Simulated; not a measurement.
# The band structure of honeycomb GeSe 3 layers

Honeycomb GeSe 3 layers; a = 3.663 Å in the plane. The plot shows bands taken from a PBE calculation by the program (a plane-wave cutoff of 420 eV and 18 × 18 × 1 k-points). Zero is the top of the valence band.

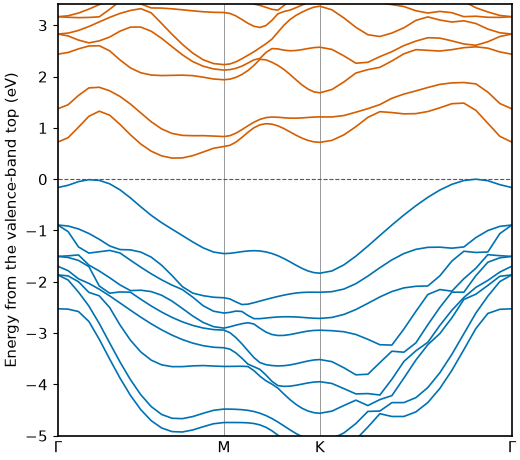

Along this path the valence-band top lies between Γ and K (about 19 % of the way from Γ) and the conduction-band bottom between M and Γ (about 31 % of the way from M). The gap between them is 0.41 eV and indirect; the smallest vertical gap is 0.89 eV, at Γ. Another maximum, between Γ and M (about 19 % of the way from Γ), lies only 10 meV lower. Gaps from PBE tend to fall short of measured ones, often by a third or more. The run leaves out spin–orbit coupling, which splits some of these bands by up to a few tenths of an eV.

Run time: 53 s on 4 threads of Arm Neoverse V1, shared host (SCF, bands and DOS, PBE-D3(BJ), GeSe, 6 atoms, k-mesh 18×18×1, cutoff 420 eV).
